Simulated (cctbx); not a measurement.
# Structure factors of SrBi₃: free atoms against the crystal

SrBi₃ (space group Pm3̄m, No. 221), a = 5.075 Å. Static structure factors of the conventional cell, from a density by PBE in GPAW (a 450 eV cutoff and 5 × 5 × 5 k-points), are set against those of free spherical atoms at the same places. The cell and the atoms were relaxed with PBE first.

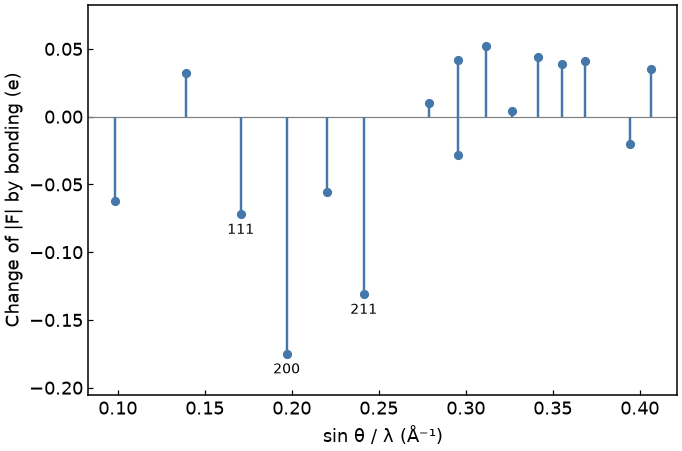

Among the reflections shown the largest change is on 200: |F| goes from 241.37 to 241.19 e, a change of −0.1 %. Past 0.28 Å⁻¹ no reflection shown changes by more than 0.06 e. Bonding rearranges the outer electrons, which are spread out and therefore scatter to small angles alone.

Values given without a source come from calculations.

Wall times in the study that this comes from, which may hold more runs than are used here (SrBi3), on shared hosts:

| program | run | level | atoms | k-mesh | cutoff | hardware | wall time |
| --- | --- | --- | --- | --- | --- | --- | --- |
| GPAW | SCF and density | PBE | 4 | 5×5×5 | 450 eV | 4 MPI ranks of Arm Neoverse N1 | 13 s |
| cctbx | structure factors | – | – | – | – | 1 thread of Arm Neoverse N1 | 0.41 s |

Each time is that of one step. Some steps read the files of earlier runs, which need not all be listed here.
